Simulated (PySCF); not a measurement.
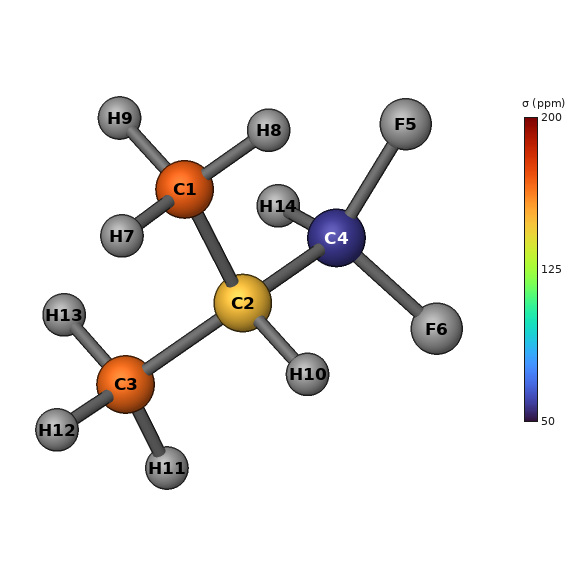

Atoms are coloured by their isotropic NMR shieldings (C only, the others grey). Geometry: an image of a reaction path computed with GFN2-xTB, not a minimum. Method: GIAO PBE0/pcSseg-1 NMR shielding, non-relativistic, gas phase (PySCF 2.14.0).

Give the isotropic NMR shieldings of the C atoms atom by atom.

```
atom  σ (ppm)
  C1    168.6
  C2    149.0
  C3    166.1
  C4     58.5
```

The PBE0/pcSseg-1 NMR shielding run behind this (14 atoms in its input) took 10 s (wall time) on one thread of Arm Neoverse V2, with a peak memory of 0.76 GiB. The host was shared with other jobs, which can slow a run.
